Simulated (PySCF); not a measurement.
## Electronic structure of C₈H₁₁BSi (SMILES B/C1=C/C=C\C=C/[SiH2]C1=C) in real space

```csv
atom,x (Å),y (Å),z (Å)
B,2.6206,-0.5200,0.7745
C,1.3182,-0.3772,-0.0335
C,0.6526,-1.4459,-0.5144
C,-0.5931,-1.3993,-1.2700
C,-1.8062,-1.0407,-0.8480
C,-2.2497,-0.6778,0.4916
C,-1.7846,0.2448,1.3343
Si,-0.4256,1.5240,1.0982
C,0.7490,0.9681,-0.2612
C,1.0675,1.6945,-1.3232
H,3.1375,-1.5656,0.8687
H,3.0931,0.4165,1.2928
H,1.0851,-2.4351,-0.4080
H,-0.5010,-1.7769,-2.2846
H,-2.6303,-1.1473,-1.5472
H,-3.1286,-1.2497,0.7878
H,-2.3162,0.3362,2.2758
H,-1.0217,2.8260,0.7611
H,0.3127,1.6253,2.3667
H,0.6617,2.6803,-1.4809
H,1.7502,1.3367,-2.0811
```

Geometry: GFN2-xTB.

Level of theory: PBE0/pcSseg-1, SCF density, gas phase, non-relativistic in PySCF.

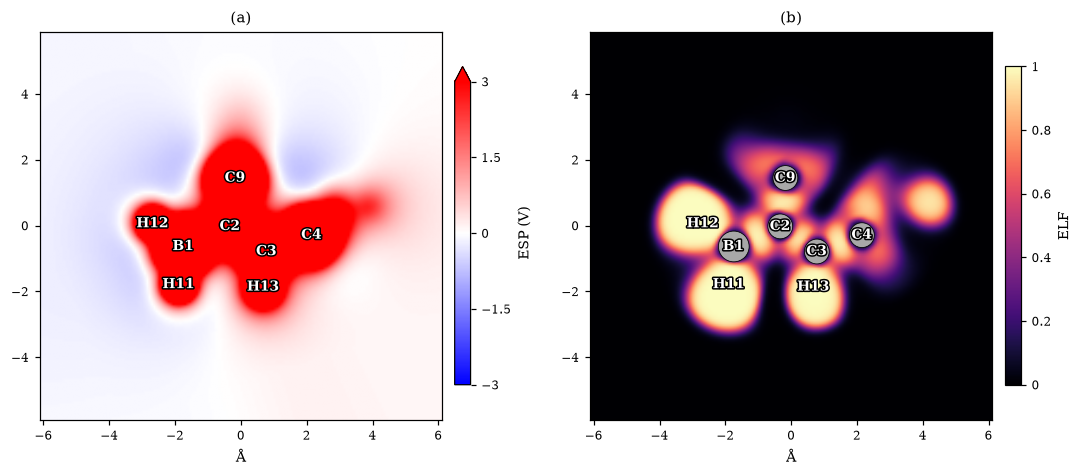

Figure 1. (a) molecular electrostatic potential; (b) electron localisation function on the plane of atoms C3, C2 and C9. Grey discs cover the atomic cores in the ELF map.

Q: Read the bonding off the picture.

A: Atoms in the plane: B, C and H. C–C (1.35 Å): the ELF peaks at about 0.95 between the atoms, as expected for a covalent bond. C–B (1.54 Å): the ELF peaks at about 1 between the atoms, as expected for a covalent bond. C–H (1.08 Å): the ELF climbs to about 1 towards the hydrogen, as it does in any bond to H; an ordinary covalent bond to hydrogen. C–C (1.48 Å): the ELF peaks at about 0.95 between the atoms (a covalent bond). B–H (1.17 Å): the ELF climbs to about 1 towards the hydrogen: a covalent bond by its length. In this plane, outside the dense part of the molecule, the potential is most negative (−0.7 V) near C5, which lies off the plane.

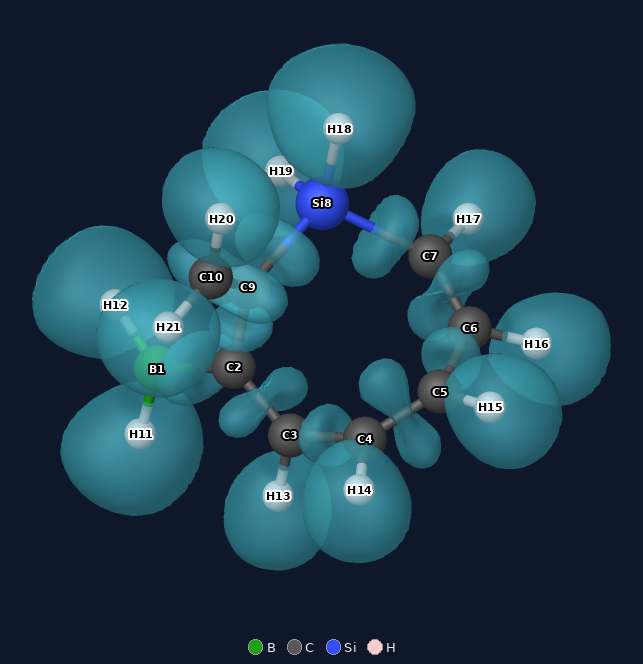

Figure 2. Isosurface of the electron localisation function at 0.8 (cyan), seen across its widest extent. Core shells and regions of very low density are left out.

Q: Describe the localisation domains.

A: The surface consists of one region between bonded B–C atoms (shared pairs), seven regions between bonded C–C atoms (shared pairs), two regions between bonded C–Si atoms (shared pairs) and eleven regions around hydrogen nuclei.


C–C (1.33 Å): the ELF peaks at about 0.90 between the atoms: a short, multiple covalent bond.

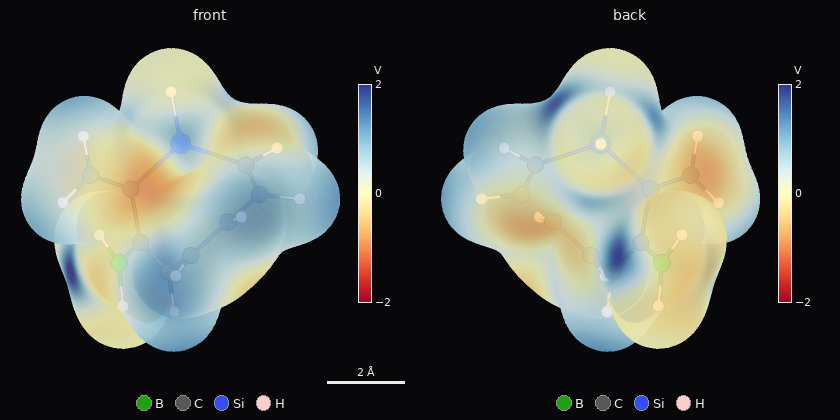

Figure 3. The molecular electrostatic potential painted on the density surface at 0.004 e/bohr³, seen from the front and from behind; red is negative and blue positive.

Q: Describe the electrostatic potential map.

A: The most negative region (about −0.8 V) lies over the π face of C4, C5, C9 and C10, the most positive (about +1.8 V) over B1 and Si8.

The PBE0/pcSseg-1 NMR shielding run behind this (21 atoms in its input) took 2.3 min (wall time) on one thread of Arm Neoverse N1, with a peak memory of 1.1 GiB. The host was shared with other jobs.
